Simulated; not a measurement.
# Ni in Cu(111), 2x2: scattering by a point defect, part 2 of 3

How strong a scatterer is Ni in Cu(111), 2x2, and does relaxation matter?

unnamed code; plane-wave DFT, PBE, PAW files, collinear spin; ballistic transport by layer matching (Landauer), zero bias; PAW set soft_1 (the session's first sound run).

So far. Step 2 (Transmission at ideal sites): Nearest the Fermi level spin up passes 2.96 of 3.15 channels of the lower lead and spin down 2.96 of 3.15.

## 3. Resistance at ideal sites

This step: plane-wave DFT, PBE, PAW files, collinear spin; ballistic transport by layer matching (Landauer), zero bias; area resistance of the defect plane and resistivity an atomic per cent; PAW set soft_1.

Numbers from this step:

- area resistance: 0.05723 fΩ m²
- T over the leads' mean channel count: 0.9419
- spin asymmetry γ: 0 (R down - R up) / (R down + R up)
- resistivity per at.% scaled from this dense plane, with the factor 3/4 for isotropic scattering: 0.8226 µΩ cm

Averaged over the energies near the Fermi level, 94.2 % of the channels pass, which makes 0.0572 fΩ m².

By hand, with means over the energies near the Fermi level: RA per spin = A (h/e²)(1/T − ½[1/N₁ + 1/N₂]); spin up: 22.63×10⁻²⁰ m² × 25 813 Ω × (1/2.963 − ½[1/3.146 + 1/3.146]) = 0.114 fΩ m²; spin down: 22.63×10⁻²⁰ m² × 25 813 Ω × (1/2.963 − ½[1/3.146 + 1/3.146]) = 0.114 fΩ m². The spins conduct in parallel, so 1/RA = 1/0.114 + 1/0.114 and RA = 0.0572 fΩ m²; γ = (0.114 − 0.114)/(0.114 + 0.114) = 0.

## 4. Relaxing the neighbours

The neighbours of the defect are let go while the lead's layers stay on their sites, since a lead must repeat to 0.01 Å.

This step: plane-wave DFT, PBE, PAW files, collinear spin; relaxation with the lead's layers held; PAW set soft_1.

The input, input.yaml:

```yaml
crystal:
  lattice:
    - [5.1123254594, 0.0, 0.0]
    - [-2.5561627297, 4.4274037203, 0.0]
    - [-1.2780813649, 0.73790062, 22.9580794202]
  atoms:
    - { symbol: Cu, position: [0.0075757576, 0.9924242424, 0.0454545455] }
    - { symbol: Cu, position: [0.0075757576, 0.4924242424, 0.0454545455] }
    - { symbol: Cu, position: [0.5075757576, 0.9924242424, 0.0454545455] }
    - { symbol: Cu, position: [0.5075757576, 0.4924242424, 0.0454545455] }
    - { symbol: Cu, position: [0.1893939394, 0.3106060606, 0.1363636364] }
    - { symbol: Cu, position: [0.1893939394, 0.8106060606, 0.1363636364] }
    - { symbol: Cu, position: [0.6893939394, 0.3106060606, 0.1363636364] }
    - { symbol: Cu, position: [0.6893939394, 0.8106060606, 0.1363636364] }
    - { symbol: Cu, position: [0.3712121212, 0.1287878788, 0.2272727273] }
    - { symbol: Cu, position: [0.3712121212, 0.6287878788, 0.2272727273] }
    - { symbol: Cu, position: [0.8712121212, 0.1287878788, 0.2272727273] }
    - { symbol: Cu, position: [0.8712121212, 0.6287878788, 0.2272727273] }
    - { symbol: Cu, position: [0.053030303, 0.946969697, 0.3181818182] }
    - { symbol: Cu, position: [0.053030303, 0.446969697, 0.3181818182] }
    - { symbol: Cu, position: [0.553030303, 0.946969697, 0.3181818182] }
    - { symbol: Cu, position: [0.553030303, 0.446969697, 0.3181818182] }
    - { symbol: Cu, position: [0.2348484848, 0.2651515152, 0.4090909091] }
    - { symbol: Cu, position: [0.2348484848, 0.7651515152, 0.4090909091] }
    - { symbol: Cu, position: [0.7348484848, 0.2651515152, 0.4090909091] }
    - { symbol: Cu, position: [0.7348484848, 0.7651515152, 0.4090909091] }
    - { symbol: Ni, position: [0.4166666667, 0.0833333333, 0.5], spin: 1.0 }
    - { symbol: Cu, position: [0.4166666667, 0.5833333333, 0.5] }
    - { symbol: Cu, position: [0.9166666667, 0.0833333333, 0.5] }
    - { symbol: Cu, position: [0.9166666667, 0.5833333333, 0.5] }
    - { symbol: Cu, position: [0.0984848485, 0.9015151515, 0.5909090909] }
    - { symbol: Cu, position: [0.0984848485, 0.4015151515, 0.5909090909] }
    - { symbol: Cu, position: [0.5984848485, 0.9015151515, 0.5909090909] }
    - { symbol: Cu, position: [0.5984848485, 0.4015151515, 0.5909090909] }
    - { symbol: Cu, position: [0.2803030303, 0.2196969697, 0.6818181818] }
    - { symbol: Cu, position: [0.2803030303, 0.7196969697, 0.6818181818] }
    - { symbol: Cu, position: [0.7803030303, 0.2196969697, 0.6818181818] }
    - { symbol: Cu, position: [0.7803030303, 0.7196969697, 0.6818181818] }
    - { symbol: Cu, position: [0.4621212121, 0.0378787879, 0.7727272727] }
    - { symbol: Cu, position: [0.4621212121, 0.5378787879, 0.7727272727] }
    - { symbol: Cu, position: [0.9621212121, 0.0378787879, 0.7727272727] }
    - { symbol: Cu, position: [0.9621212121, 0.5378787879, 0.7727272727] }
    - { symbol: Cu, position: [0.1439393939, 0.8560606061, 0.8636363636] }
    - { symbol: Cu, position: [0.1439393939, 0.3560606061, 0.8636363636] }
    - { symbol: Cu, position: [0.6439393939, 0.8560606061, 0.8636363636] }
    - { symbol: Cu, position: [0.6439393939, 0.3560606061, 0.8636363636] }
    - { symbol: Cu, position: [0.3257575758, 0.1742424242, 0.9545454545] }
    - { symbol: Cu, position: [0.3257575758, 0.6742424242, 0.9545454545] }
    - { symbol: Cu, position: [0.8257575758, 0.1742424242, 0.9545454545] }
    - { symbol: Cu, position: [0.8257575758, 0.6742424242, 0.9545454545] }
magnetization:
  spin_polarized: true
kpoints:
  mp_grid: { grid: [5, 5, 1] }
hamiltonian:
  xc: pbe
  pseudopotentials: { kind: paw, paw: { folder: soft_1 } }
scf:
  occupations: { method: fermi_dirac, width: 0.1 }
relax:
  f_tol: 0.03
  max_steps: 40
  constraints:
    - { sites: [0, 1, 2, 3, 4, 5, 6, 7, 8, 9, 10, 11, 32, 33, 34, 35, 36, 37, 38, 39, 40, 41, 42, 43] }
```

Launch:

```bash
> dft run input.yaml --threads 4 --pin off --max-ram 15360MiB --backend cpu --events-out ev --progress --plain --runs-dir out
```

Numbers of over 12 decimals in the logs are rounded to 6 here.

Output:

```text
[...]
Crystal: 44 atoms, lattice volume = 519.641 Å³
Basis set: ecut = 420 eV, 10219 PW (Γ), exchange–correlation on 72×72×320 points (8 copies of the dense FFT grid, shifted against one another)
Bands: 502, of which v1, the nominal top of the filled ones, is band 418 counted from 1 (417 counted from 0)
Symmetry: 4 space group operations
[...]
k-points: 9 of 25
[...]
Starting moments: Σ|m| = 1 μB on 1 of 44 sites
[...]
SCF iter   1: F=—  HF=-290761.063348 eV  |F-HF|=—  |Δ(HF+E_count)|=         —  Δρ=1.38e-1 (↑1.36e-1 ↓1.38e-1)  dr2=2.47e2  dr2_m=3.40e-1  M=0.464 μB ∫|m|=0.702 μB  β_m=0.30  ethr=3.10e-3  ⟨swp⟩=4.6  Hψ=27207  notcnv=0  defer=17
[...]
SCF iter  17: F=-290722.598717 eV  HF=-290722.598725 eV  |F-HF|=8.71e-6  |Δ(HF+E_count)|=   1.42e-6  Δρ=2.18e-5 (↑2.09e-5 ↓2.18e-5)  dr2=9.14e-6  dr2_m=2.81e-9  M=-0.000 μB ∫|m|=0.000 μB  ethr=2.69e-9  ⟨swp⟩=1.0  Hψ=18146  notcnv=0
[...]
SCF 1 converged in 17 iterations: F = -290722.598717 eV  dr2 = 9.14e-6
[...]
relax step   1: F+E_penalty+E_count = -290722.59871659 eV  Δ(F+E_penalty+E_count) = +0.000e0 eV  max|allowed force component| = 8.168e-2 eV/Å  Δτ_max = 0.0000 Å  (17 SCF iters, dr2 threshold 2.25e-5 eV, accepted)
[...]
Starting moments: Σ|m| = 1 μB on 1 of 44 sites; this step starts from the density that it was given
[...]
iter 1 solved again at ethr=7.12e-8 eV; its pass at ethr=3.10e-3 eV (dr2=5.94e-4 eV) is discarded
[...]
SCF iter  14: F=-290722.601343 eV  HF=-290722.601343 eV  |F-HF|=1.58e-8  |Δ(HF+E_count)|=   1.05e-9  Δρ=9.72e-7 (↑9.72e-7 ↓9.72e-7)  dr2=1.61e-8  dr2_m=3.52e-16  M=0.000 μB ∫|m|=0.000 μB  ethr=1.94e-12  ⟨swp⟩=1.0  Hψ=25730  notcnv=0
the starting moments were not kept: the SCF closed with an absolute magnetisation of 2.6e-8 μB, where they sum to 1 μB in size (1 site). That is at most 0.1 of that sum. Measured as dr2_m measures the in/out step, that magnetisation stands 9.0e-17 eV from none, at or under the dr2_threshold of 1.0e-7 eV: it is no larger than a step whose dr2_m would equal this threshold.
SCF 2 converged in 14 iterations: F = -290722.601343 eV  dr2 = 1.61e-8
relax step   2: F+E_penalty+E_count = -290722.60134262 eV  Δ(F+E_penalty+E_count) = -2.626e-3 eV  max|allowed force component| = 5.061e-2 eV/Å  Δτ_max = 0.0054 Å  (14 SCF iters, accepted)
SCF iter   1: F=—  HF=-290722.603917 eV  |F-HF|=—  |Δ(HF+E_count)|=         —  Δρ=4.01e-4 (↑4.01e-4 ↓4.01e-4)  dr2=1.60e-3  dr2_m=3.21e-11  M=-0.000 μB ∫|m|=0.000 μB  β_m=0.65  ethr=1.91e-6  ⟨swp⟩=4.4  Hψ=18628  notcnv=0  defer=1134
[...]
SCF iter  15: F=-290722.603100 eV  HF=-290722.603100 eV  |F-HF|=4.77e-9  |Δ(HF+E_count)|=   7.80e-9  Δρ=4.73e-7 (↑4.73e-7 ↓4.73e-7)  dr2=5.21e-9  dr2_m=2.48e-16  M=0.000 μB ∫|m|=0.000 μB  ethr=1.00e-12  ⟨swp⟩=1.0  Hψ=24988  notcnv=0
[...]
SCF 3 converged in 15 iterations: F = -290722.603100 eV  dr2 = 5.21e-9
relax step   3: F+E_penalty+E_count = -290722.60309967 eV  Δ(F+E_penalty+E_count) = -1.757e-3 eV  max|allowed force component| = 3.639e-3 eV/Å  Δτ_max = 0.0089 Å  (15 SCF iters, accepted)
SCF converged after 15 iterations
Magnetization: 0.0000 μB (417.5000 up, 417.5000 down)
Absolute magnetization: 0.0000 μB (∫|ρ↑−ρ↓|, with the PAW one-centre terms)
[...]
Per-site moments (μB) at R_I (Å): [(5.169166578144074e-11, 1.054417), (4.27033603197675e-11, 1.054417), (1.836954721964204e-11, 1.054417), (5.169175564755885e-11, 1.054417), (4.177539757536019e-11, 1.054417), (5.724482469218085e-11, 1.054417), (5.7244974252631224e-11, 1.054417), (4.860485172481769e-11, 1.054417), (-1.5820823654724418e-11, 1.054417), (2.0255451660597896e-11, 1.054417), (2.0255317739783098e-11, 1.05441 [...]
Free energy (F): -290722.603100 eV
[...]
Internal energy: -290722.027271 eV  (E = F + TS)
E sigma→0 (E₀):  -290722.315185 eV
Entropy (-TS):   -0.575828 eV (-13.087 meV/atom)
Fermi energy:    16.295402 eV
[...]
--- Forces (eV/Å), atoms counted from 1 ---
  atom   1  Cu    -0.00069748    -0.00008222    -0.00139710
  atom   2  Cu     0.00017300    -0.00009988     0.00142464
  atom   3  Cu     0.00062456    -0.00036059    -0.00302116
  atom   4  Cu    -0.00027754     0.00064514    -0.00139710
  atom   5  Cu     0.00130086    -0.00075105     0.00066066
  atom   6  Cu     0.00105242     0.00163954     0.00312157
  atom   7  Cu    -0.00089368    -0.00173120     0.00312157
  atom   8  Cu    -0.00075814     0.00043772     0.00340758
  atom   9  Cu    -0.00140621     0.00081188     0.01728417
  atom  10  Cu    -0.00507236    -0.00306573     0.01681688
  atom  11  Cu     0.00011882     0.00592566     0.01681688
  atom  12  Cu     0.00494030    -0.00285228     0.01284625
  atom  13  Cu     0.00085688     0.00056772    -0.00040633
  atom  14  Cu     0.00013400    -0.00007736     0.00363946
  atom  15  Cu    -0.00091152     0.00052626    -0.00038723
  atom  16  Cu    -0.00006322    -0.00102594    -0.00040633
  atom  17  Cu    -0.00276669     0.00159735    -0.00006007
  atom  18  Cu    -0.00008666    -0.00308265     0.00018928
  atom  19  Cu     0.00262633     0.00161638     0.00018928
  atom  20  Cu    -0.00016505     0.00009529    -0.00042988
  atom  21  Ni     0.00000000     0.00000000     0.00000000
  atom  22  Cu     0.00000000     0.00000000     0.00000000
  atom  23  Cu    -0.00000000    -0.00000000     0.00000000
  atom  24  Cu     0.00000000     0.00000000     0.00000000
  atom  25  Cu    -0.00262633    -0.00161638    -0.00018928
  atom  26  Cu     0.00016505    -0.00009529     0.00042988
  atom  27  Cu     0.00276669    -0.00159735     0.00006007
  atom  28  Cu     0.00008666     0.00308265    -0.00018928
  atom  29  Cu     0.00091152    -0.00052626     0.00038723
  atom  30  Cu     0.00006322     0.00102594     0.00040633
  atom  31  Cu    -0.00085688    -0.00056772     0.00040633
  atom  32  Cu    -0.00013400     0.00007736    -0.00363946
  atom  33  Cu     0.00140621    -0.00081188    -0.01728417
  atom  34  Cu     0.00507236     0.00306573    -0.01681688
  atom  35  Cu    -0.00011882    -0.00592566    -0.01681688
  atom  36  Cu    -0.00494030     0.00285228    -0.01284625
  atom  37  Cu     0.00089368     0.00173120    -0.00312157
  atom  38  Cu     0.00075814    -0.00043772    -0.00340758
  atom  39  Cu    -0.00130086     0.00075105    -0.00066066
  atom  40  Cu    -0.00105242    -0.00163954    -0.00312157
  atom  41  Cu    -0.00062456     0.00036059     0.00302116
  atom  42  Cu     0.00027754    -0.00064514     0.00139710
  atom  43  Cu     0.00069748     0.00008222     0.00139710
  atom  44  Cu    -0.00017300     0.00009988    -0.00142464
  max |Σ_I F_I| component: 2.28e-17 eV/Å
--- Relaxed structure (3 steps of the walk, 3 accepted, 0 SCFs on fresh bases) ---
  F+E_penalty+E_count = -290722.60309967 eV   max|allowed force component| = 3.639e-3 eV/Å
  atoms:
    - { symbol: Cu, position: [0.00757576, 0.992424, 0.0454545455] }
    - { symbol: Cu, position: [0.00757576, 0.492424, 0.045455] }
    - { symbol: Cu, position: [0.507576, 0.992424, 0.0454545455] }
    - { symbol: Cu, position: [0.507576, 0.492424, 0.0454545455] }
    - { symbol: Cu, position: [0.189394, 0.310606, 0.136364] }
    - { symbol: Cu, position: [0.189394, 0.810606, 0.1363636364] }
    - { symbol: Cu, position: [0.689394, 0.310606, 0.1363636364] }
    - { symbol: Cu, position: [0.689394, 0.810606, 0.136364] }
    - { symbol: Cu, position: [0.371212, 0.128788, 0.2272727273] }
    - { symbol: Cu, position: [0.371212, 0.628788, 0.2272727273] }
    - { symbol: Cu, position: [0.871212, 0.128788, 0.2272727273] }
    - { symbol: Cu, position: [0.871212, 0.628788, 0.2272727273] }
    - { symbol: Cu, position: [0.052990, 0.946898, 0.318276] }
    - { symbol: Cu, position: [0.053074, 0.446926, 0.318592] }
    - { symbol: Cu, position: [0.553006, 0.946994, 0.318256] }
    - { symbol: Cu, position: [0.553102, 0.447010, 0.318276] }
    - { symbol: Cu, position: [0.235615, 0.264385, 0.409648] }
    - { symbol: Cu, position: [0.235559, 0.766420, 0.409656] }
    - { symbol: Cu, position: [0.733580, 0.264441, 0.409656] }
    - { symbol: Cu, position: [0.734765, 0.765235, 0.409044] }
    - { symbol: Ni, position: [0.416667, 0.083333, 0.5] }
    - { symbol: Cu, position: [0.416667, 0.583333, 0.5] }
    - { symbol: Cu, position: [0.916667, 0.083333, 0.5] }
    - { symbol: Cu, position: [0.916667, 0.583333, 0.5] }
    - { symbol: Cu, position: [0.099753, 0.902226, 0.590344] }
    - { symbol: Cu, position: [0.098568, 0.401432, 0.590956] }
    - { symbol: Cu, position: [0.597718, 0.902282, 0.590352] }
    - { symbol: Cu, position: [0.597774, 0.400247, 0.590344] }
    - { symbol: Cu, position: [0.280328, 0.219672, 0.681744] }
    - { symbol: Cu, position: [0.280231, 0.719657, 0.681724] }
    - { symbol: Cu, position: [0.780343, 0.219769, 0.681724] }
    - { symbol: Cu, position: [0.780260, 0.719740, 0.681408] }
    - { symbol: Cu, position: [0.462121, 0.037879, 0.7727272727] }
    - { symbol: Cu, position: [0.462121, 0.537879, 0.772727] }
    - { symbol: Cu, position: [0.962121, 0.037879, 0.772727] }
    - { symbol: Cu, position: [0.962121, 0.537879, 0.772727] }
    - { symbol: Cu, position: [0.143939, 0.856061, 0.8636363636] }
    - { symbol: Cu, position: [0.143939, 0.356061, 0.8636363636] }
    - { symbol: Cu, position: [0.643939, 0.856061, 0.8636363636] }
    - { symbol: Cu, position: [0.643939, 0.356061, 0.8636363636] }
    - { symbol: Cu, position: [0.325758, 0.174242, 0.9545454545] }
    - { symbol: Cu, position: [0.325758, 0.674242, 0.954545] }
    - { symbol: Cu, position: [0.825758, 0.174242, 0.954545] }
    - { symbol: Cu, position: [0.825758, 0.674242, 0.954545] }
```

Elapsed: 14 min, on 4 threads of Arm Neoverse V1, shared host; peak memory 6.5 GiB; 56 min of CPU time.

The steps of the relaxation:

| step | energy less that of the first step (eV) | largest force component (eV/Å) |
| --- | --- | --- |
| 1 | 0.0000 | 0.0817 |
| 2 | -0.0026 | 0.0506 |
| 3 | -0.0044 | 0.0036 |

The run keeps the 4 symmetry operations that it works with, so distortions that break them were not tested.

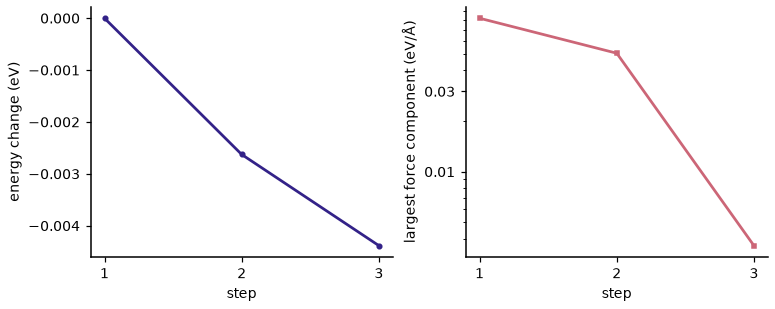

Energy and largest force along the relaxation.

The atoms that moved most (Å):

| atom | dx | dy | dz | length |
| --- | --- | --- | --- | --- |
| Cu19 | -0.005 | -0.003 | 0.013 | 0.014 |
| Cu18 | 0.000 | 0.006 | 0.013 | 0.014 |
| Cu25 | 0.005 | 0.003 | -0.013 | 0.014 |
| Cu28 | 0.000 | -0.006 | -0.013 | 0.014 |
| Cu17 | 0.005 | -0.003 | 0.013 | 0.014 |
| Cu27 | -0.005 | 0.003 | -0.013 | 0.014 |
| Cu14 | 0.000 | 0.000 | 0.009 | 0.009 |
| Cu32 | 0.000 | 0.000 | -0.009 | 0.009 |

Numbers from this step:

```
free energy             : -290722.6031 eV
energy at zero smearing : -290722.3152 eV
```

The largest force component on a free atom ends at 0.0036 eV/Å, under the tolerance of 0.03, after 3 steps.

(Part 2 of 3 ends here.)

[Logs are printed without paths, hosts, clocks, repeated set-up lines and the standing remarks that a program may print on its own settings, such as how far it seeks lower states.]

[Hosts, paths, dates, database ids (printed as entryN), source tags and the programs' standing remarks are cut or masked in the printed files.]
